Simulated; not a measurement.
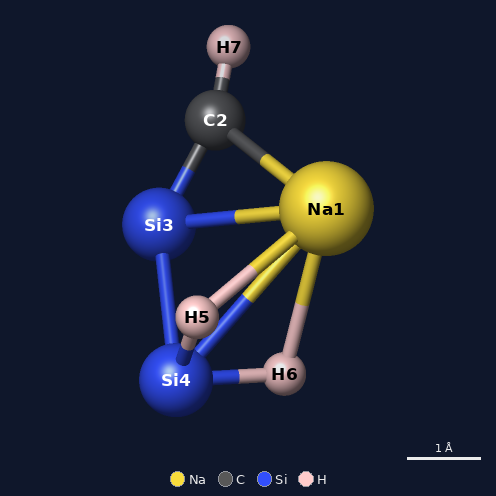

The view is orthographic, and the bar gives the scale. The geometry was computed by an optimisation with PBE0-D4/def2-TZVP. No frequency run is at hand to confirm it as a minimum.

Write Cartesian coordinates in Å in the frame of the picture: x to the right, y up, z towards the viewer, origin at the mean of the atomic positions.

```xyz
7
CH3NaSi2
Na   1.37   0.41   0.77
C   -0.16   1.63  -0.86
Si  -0.93   0.19  -0.74
Si  -0.69  -1.94   0.40
H   -0.41  -1.08   1.66
H    0.79  -1.86  -0.04
H    0.03   2.64  -1.19
```

Cost: the PBE0-D4/def2-TZVP run behind this (7 atoms in its input) took 37 s of wall time on 2 threads of Arm Neoverse V1. The host was shared, and the program was a development build.
